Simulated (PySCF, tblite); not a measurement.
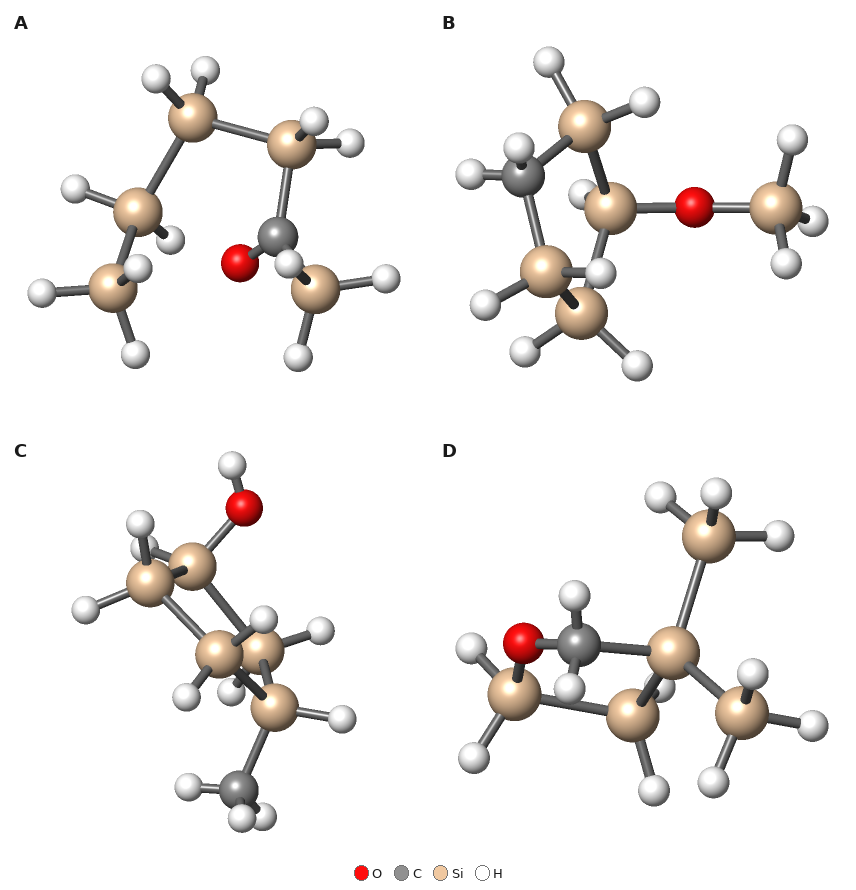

The picture comes from a calculation with PySCF and tblite.

```xyz
19
charge 0, multiplicity 1
Si   -0.9217   -0.2495    2.4226
Si   -0.5815   -0.0596    0.1158
Si   -2.4455    0.6699   -1.0854
C     0.7517    1.3599   -0.0921
O     2.0751    0.8879   -0.0421
Si    2.6821   -0.4272   -0.7854
Si    0.7820   -1.7461   -0.8181
H     0.2967   -0.5673    3.1727
H    -1.8813   -1.3208    2.7053
H    -1.4697    0.9674    3.0345
H    -3.4743   -0.3710   -1.0630
H    -2.1686    0.9544   -2.4970
H    -3.0711    1.8816   -0.5469
H     0.6569    2.1048    0.7034
H     0.6025    1.8911   -1.0412
H     3.8032   -0.7245    0.0960
H     3.1834   -0.0647   -2.1194
H     0.8279   -2.9791   -0.0184
H     0.3424   -2.1982   -2.1486
```

Which panel shows the molecule in this file?

D. The file holds CH12OSi5, `[SiH3][Si]1([SiH3])CO[SiH2][SiH2]1`.

Wall-clock with 19 atoms in the input: PySCF, 47 s, on one thread of Arm Neoverse V1. Time covers all that its run computed. The hosts were shared with other jobs.
